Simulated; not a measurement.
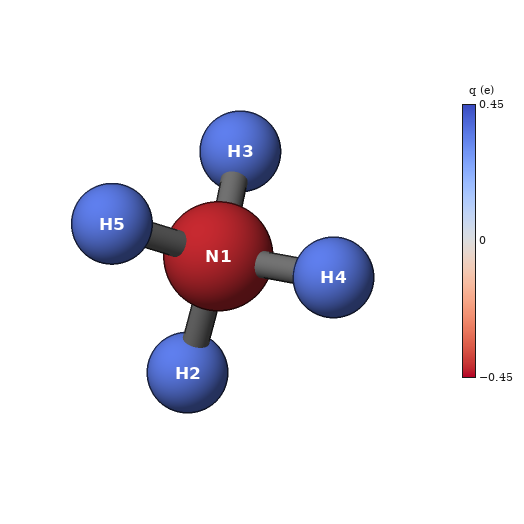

Atoms are coloured by their Mulliken charges. The species has charge +1 and is a spin singlet. Computed geometry: PBE0-D4/def2-TZVP optimisation. No frequency run is at hand to confirm it as a minimum. Method: RKS PBE0-D4/def2-TZVP.

Give the Mulliken charges atom by atom.

| atom | value (e) |
| --- | --- |
| N1 | −0.42 |
| H2 | 0.35 |
| H3 | 0.35 |
| H4 | 0.35 |
| H5 | 0.35 |

Mulliken values depend strongly on the basis set and can even reverse the polarity of a bond.

Run time: the PBE0-D4/def2-TZVP relaxation behind this (5 atoms in its input) took 0.8 s on 4 threads of Arm Neoverse V1. The host was shared, and the program was a development build.
